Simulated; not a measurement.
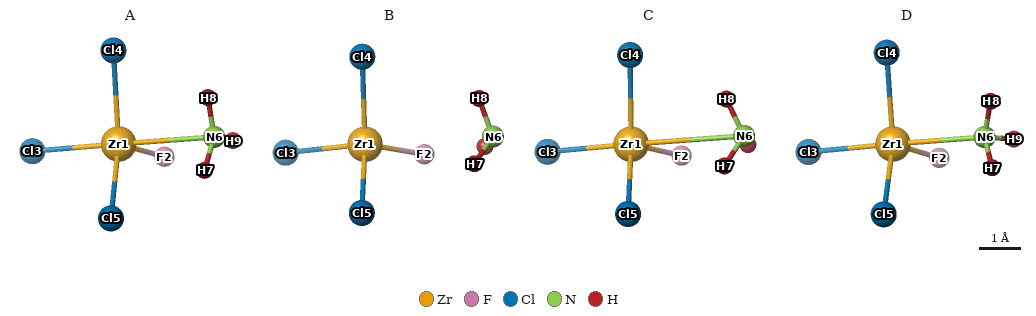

4 geometries from one relaxation of ZrNH₃Cl₃F, in shuffled order. The picture is a ball-and-stick view, seen at a tilt.

The run was meant to prepare an end point of a later path (reaction) calculation, from a guessed geometry; whether the relaxed structure still is that end point isn't judged here.

All numbers below come from RKS BLYP/def2-SVP. (no spin polarisation; force threshold 0.03 eV/Å; at most 50 steps)

Order the frames from highest to lowest energy.

B, C, A, D. They are steps 0, 4, 8, 13, at +80.9 kJ/mol, +74.6 kJ/mol, +51.1 kJ/mol relative to the last. The atom that moves furthest after the best rigid fit is N6 (0.67 Å). Largest moves by element: N 0.67 Å, H 0.34 Å, Zr 0.25 Å, Cl 0.24 Å, F 0.23 Å. Near-neighbour distances that change, for instance: Zr1–N6 3.406 → 2.496 Å, Zr1–H8 3.361 → 3.049 Å, Zr1–H7 3.320 → 3.039 Å, Zr1–Cl5 2.364 → 2.398 Å. New bonds form, among them: Zr1–N6 (3.41 → 2.50 Å). Among the angles between lasting bonds that change: F2–Zr1–Cl3 105.7° → 98.2°, Cl3–Zr1–Cl4 105.9° → 99.9°, F2–Zr1–Cl5 112.2° → 117.3°. Over 11 accepted moves (13 points after the start) the energy falls by 80.9 kJ/mol. Largest force component: 0.84 eV/Å at the start, 0.022 eV/Å at the end. The line search rejected the trial steps at points 2, 11 of the run, counted from 0.

Timing: the BLYP/def2-SVP relaxation behind this (9 atoms in its input) took 28 s of wall time on 4 threads of Arm Neoverse V2, with a peak memory of 0.2 GiB. Launch command: `dft run input.yaml --threads 4 --pin off --max-ram 5120MiB --backend cpu --events-out ev --progress --plain --runs-dir out`. The host was shared, and the program was a development build.
